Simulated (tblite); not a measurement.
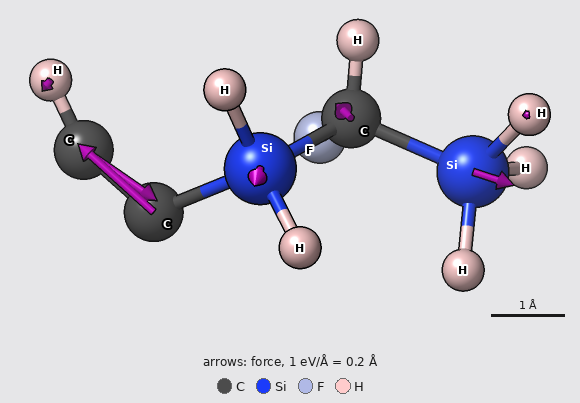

Starting geometry of C$_{3}$H$_{7}$FSi$_{2}$ (charge +1, multiplicity 2) with the computed forces as purple arrows. The picture is a ball-and-stick view, seen from a free direction.

Method: GFN2-xTB geometry optimisation, gas phase in tblite. 

> What follows when this structure is relaxed?

It isn't relaxed: the largest force vector, on a C atom, is 7.32 eV/Å. The final displacements have little in common with the starting forces (cosine between the two patterns 0.16). An H atom moves most after the best rigid fit: 1.14 Å. Largest moves by element: H 1.14 Å, C 1.10 Å, F 0.91 Å, Si 0.30 Å. Among the contacts that change: C–Si 1.877 → 2.047 Å, C–Si 1.859 → 1.997 Å, C–C 1.324 → 1.208 Å, C–F 1.400 → 1.338 Å. Among the angles between lasting bonds that change: C–C–Si 118.0° → 178.6°, C–C–H 154.4° → 178.0°, C–Si–C 110.3° → 93.2°. Among other motions, groups turn about C–Si by about 65°, C–Si by about 30°. After 126 geometry steps the energy has fallen by 50.9 kcal/mol.

Cost: the GFN2-xTB geometry optimisation behind this (13 atoms in its input) needed 1.2 s of wall time on one thread of Arm Neoverse N1, with a peak memory of 0.18 GiB. The host was shared with other jobs.
